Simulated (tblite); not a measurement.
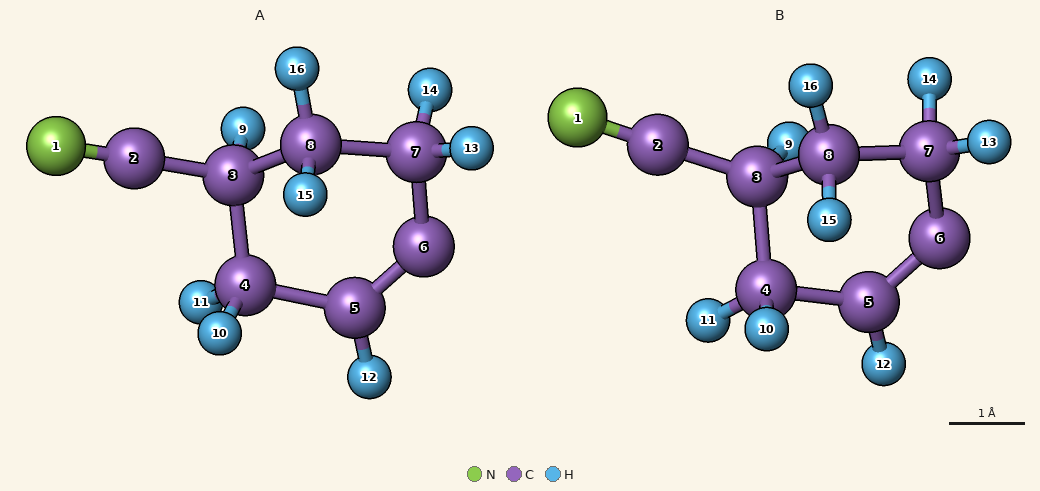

Two geometries of C7H8N (multiplicity 2), drawn at one scale. One is the start of a relaxation, the other its converged end. The picture is a ball-and-stick view, seen at a tilt.

Method: GFN2-xTB geometry optimisation, gas phase in tblite 0.8.0. 

> Which one is relaxed?

Structure A is the relaxed one. N1 moves most after the best rigid fit: 0.56 Å. By element the largest moves are N 0.56 Å, H 0.50 Å, C 0.29 Å. Near-neighbour distances that change, for instance: C7–H14 1.126 → 1.094 Å, C4–C5 1.498 → 1.526 Å, C5–C6 1.319 → 1.298 Å, N1–C2 1.163 → 1.143 Å. Among the angles between lasting bonds that change: C4–C3–C8 103.9° → 111.0°, C3–C8–C7 102.7° → 109.6°, C2–C3–H9 114.5° → 108.1°. The energy falls by 50.5 kJ/mol in 61 geometry steps. The run took 0.35 s on 1 thread of Arm Neoverse V1 (shared host).
